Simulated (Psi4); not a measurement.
# Single-point calculation of C2H2Zn

- system: C2H2Zn, SMILES C#[C][ZnH]
- method: PBE/STO-3G, RKS (Psi4 1.11)

The run did not end well. The geometry comes from this level: GFN2-xTB.

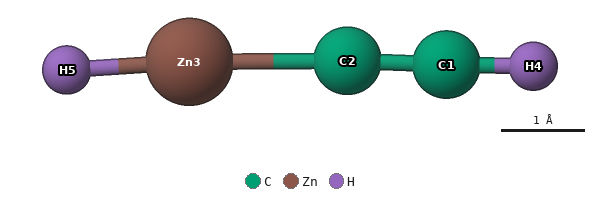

**Figure 1.** The structure as given in the input (ball-and-stick view, seen at a tilt; atoms are numbered from 1 in the order of the input). Sticks mark near contacts. Bond lengths as drawn: C–C 1.20 Å, C–H 1.06 Å, C–Zn 1.92 Å and H–Zn 1.49 Å.

Input (job.py)
```python
import psi4

psi4.set_memory('1600 MB')
psi4.set_num_threads(1)
psi4.core.set_output_file('output.dat', False)

m = psi4.geometry("""
C     -1.285040     0.639040     0.651830
C     -0.307100     0.108910     0.192130
Zn     1.261650    -0.653890    -0.609970
H     -2.143850     1.085920     1.071110
H      2.474320    -1.179980    -1.305100
symmetry c1
""")

psi4.set_options({
    'basis': 'STO-3G',
    'reference': 'rks',
    'puream': True,
    'scf_type': 'pk',
    'dft_radial_points': 99,
    'dft_spherical_points': 590,
    'd_convergence': 1e-06,
    'maxiter': 100,
    'soscf': True,
    'soscf_start_convergence': 0.001,
})

e = psi4.energy('pbe')
print(f'total energy {e:.8f} hartree = {e * 27.211386:.5f} eV')
```

Run on 1 thread of Intel Xeon (Sapphire Rapids), 16 GiB of memory available, shared host.

Run as:
```bash
python job.py
```

What the program printed
```
=> Loading Basis Set <=

    Name: STO-3G
    Role: ORBITAL
    Keyword: BASIS

         ---------------------------------------------------------
                                   SCF
                              RKS Reference
                        1 Threads,   1525 MiB Core
         ---------------------------------------------------------

  ==> Geometry <==

    Molecular point group: c1
    Full point group: C1

    Geometry (in Angstrom), charge = 0, multiplicity = 1:

       Center              X                  Y                   Z               Mass
    ------------   -----------------  -----------------  -----------------  -----------------
         C           -1.973057355180     1.005064779558     0.975396924331    12.000000000000
         C           -0.995117355180     0.474934779558     0.515696924331    12.000000000000
         ZN           0.573632644820    -0.287865220442    -0.286403075669    63.929142010000
         H           -2.831867355180     1.451944779558     1.394676924331     1.007825032230
         H            1.786302644820    -0.813955220442    -0.981533075669     1.007825032230

  Running in c1 symmetry.

  Rotational constants: A =    538.86735  B =      0.12341  C =      0.12338 [cm^-1]
  Rotational constants: A = 16154836.74870  B =   3699.60412  C =   3698.76657 [MHz]
  Nuclear repulsion =  116.502717968880361

  Charge       = 0
  Multiplicity = 1
  Electrons    = 44
  Nalpha       = 22
  Nbeta        = 22

  ==> Algorithm <==

  SCF Algorithm Type is PK.
  DIIS enabled.
  MOM disabled.
  Fractional occupation disabled.
  Guess Type is SAD.
  Energy threshold   = 1.00e-06
  Density threshold  = 1.00e-06
  Integral threshold = 1.00e-12

  ==> Primary Basis <==

  Basis Set: STO-3G
    Blend: STO-3G
    Number of shells: 16
    Number of basis functions: 30
    Number of Cartesian functions: 31
    Spherical Harmonics?: true
    Max angular momentum: 2

  ==> DFT Potential <==

   => LibXC <=

    Version 7.1.2

   => Composite Functional: PBE <=

    PBE GGA Exchange-Correlation Functional

    Deriv               =              1
    GGA                 =           TRUE
    Meta                =          FALSE

    Exchange Hybrid     =          FALSE
    MP2 Hybrid          =          FALSE

   => Exchange Functionals <=

    1.0000     XC_GGA_X_PBE

   => Correlation Functionals <=

    1.0000     XC_GGA_C_PBE

   => LibXC Density Thresholds  <==

    XC_GGA_C_PBE:  1.00E-12
    XC_GGA_X_PBE:  1.00E-15

   => Molecular Quadrature <=

    Radial Scheme          =       TREUTLER
    Pruning Scheme         =           NONE
    Nuclear Scheme         =       TREUTLER

    Blocking Scheme        =         OCTREE
    BS radius alpha        =              1
    Pruning alpha          =              1
    Radial Points          =             99
    Spherical Points       =            590
    Total Points           =         271022
    Total Blocks           =           2020
    Max Points             =            256
    Max Functions          =             29
    Weights Tolerance      =       1.00E-15

  ==> Integral Setup <==

  Using in-core PK algorithm.
   Calculation information:
      Number of atoms:                   5
      Number of AO shells:              16
      Number of primitives:             48
      Number of atomic orbitals:        31
      Number of basis functions:        30

      Integral cutoff                 1.00e-12
      Number of threads:                 1

  Performing in-core PK
  Using 216690 doubles for integral storage.
  We computed 8112 shell quartets total.
  Whereas there are 9316 unique shell quartets.

  ==> DiskJK: Disk-Based J/K Matrices <==

    J tasked:                  Yes
    K tasked:                   No
    wK tasked:                  No
    Memory [MiB]:              981
    Schwarz Cutoff:          1E-12

  Cached 100.0% of DFT collocation blocks in 0.159 [GiB].

  Minimum eigenvalue in the overlap matrix is 1.3785484214E-01.
  Reciprocal condition number of the overlap matrix is 6.7214049170E-02.
    Using symmetric orthogonalization.

  ==> Pre-Iterations <==

  SCF Guess: Superposition of Atomic Densities via on-the-fly atomic UHF (no occupation information).

   -------------------------
    Irrep   Nso     Nmo
   -------------------------
     A         30      30
   -------------------------
    Total      30      30
   -------------------------

  ==> Iterations <==

                        Total Energy        Delta E     RMS |[F,P]|

   @RKS iter SAD: -1832.77681446169004   -1.83278e+03   0.00000e+00
   @RKS iter   1: -1832.46864059712766    3.08174e-01   4.43525e-02 ADIIS/DIIS
   @RKS iter   2: -1791.70815212672551    4.07605e+01   1.63962e-01 ADIIS
   @RKS iter   3: -1823.98249288120132   -3.22743e+01   1.74271e-01 ADIIS
   @RKS iter   4: -1834.31442706227313   -1.03319e+01   1.63741e-02 ADIIS/DIIS
   @RKS iter   5: -1829.78720213028191    4.52722e+00   7.05276e-02 ADIIS/DIIS
   @RKS iter   6: -1833.65391618955573   -3.86671e+00   3.62200e-02 ADIIS/DIIS
   @RKS iter   7: -1834.05992853381713   -4.06012e-01   2.45719e-02 ADIIS/DIIS
   @RKS iter   8: -1834.04997861517768    9.94992e-03   2.48938e-02 ADIIS/DIIS
   @RKS iter   9: -1834.00987898077824    4.00996e-02   2.52617e-02 ADIIS/DIIS
[... 81 lines of further cycles ...]
   @RKS iter  91: -1833.52149909026707   -1.80325e+00   4.85245e-02 ADIIS/DIIS
   @RKS iter  92: -1831.04954091768400    2.47196e+00   5.76821e-02 ADIIS/DIIS
   @RKS iter  93: -1832.75796642334740   -1.70843e+00   5.92488e-02 ADIIS/DIIS
   @RKS iter  94: -1831.62486898809766    1.13310e+00   6.29709e-02 ADIIS/DIIS
   @RKS iter  95: -1831.64906357333712   -2.41946e-02   6.31843e-02 ADIIS/DIIS
   @RKS iter  96: -1832.72606362011857   -1.07700e+00   6.06591e-02 ADIIS/DIIS
   @RKS iter  97: -1833.65563393706611   -9.29570e-01   3.15277e-02 ADIIS/DIIS
   @RKS iter  98: -1831.12645614005669    2.52918e+00   6.99501e-02 ADIIS/DIIS
   @RKS iter  99: -1833.80473860261873   -2.67828e+00   3.18504e-02 ADIIS/DIIS
   @RKS iter 100: -1830.56353743432555    3.24120e+00   6.69492e-02 ADIIS/DIIS

PsiException: Could not converge SCF iterations in 100 iterations.

  Failed to converge.
```

Standard output
```
Traceback (most recent call last):
  [frames left out]
psi4.driver.p4util.exceptions.SCFConvergenceError: Could not converge SCF iterations in 100 iterations.
```

Outcome

| quantity | value |
| --- | --- |
| outcome | not converged |
| wall time | 30 s |
| peak memory | 0.4 GiB |

What went wrong

The run did not converge: “psi4.driver.p4util.exceptions.SCFConvergenceError: Could not converge SCF iterations in 100 iterations.” Its last values are not results.
